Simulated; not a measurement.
```xyz
8
charge 0, multiplicity 1
C     0.6370   -1.5571    0.5105
C     1.2186   -0.3350    0.3297
Si    0.1781    1.2725    0.3006
Si   -0.6852   -0.6715   -0.4555
H     0.7449    2.4509   -0.4158
H    -0.2589    1.6694    1.6586
H     2.2828   -0.2727    0.0778
H    -0.8712   -1.0583   -1.8854
```

What structure does this define?

Formula C2H4Si2. The point group is C1.

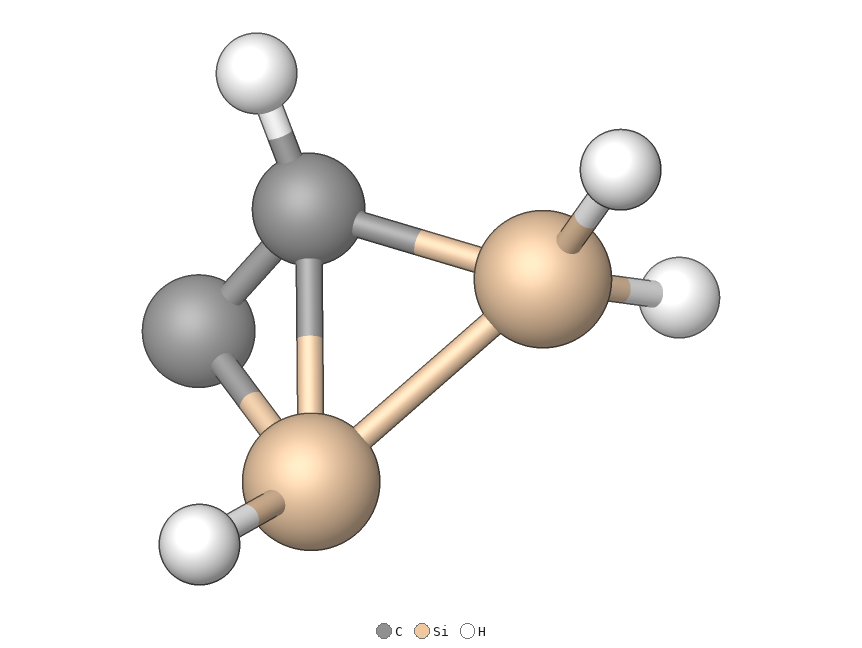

Source: calculation with the program.

The PBE-D4/def2-TZVPP run behind this (8 atoms in its input) needed 2.6 s on 2 threads of Arm Neoverse V2. The host was shared with other jobs. The program was a development build.
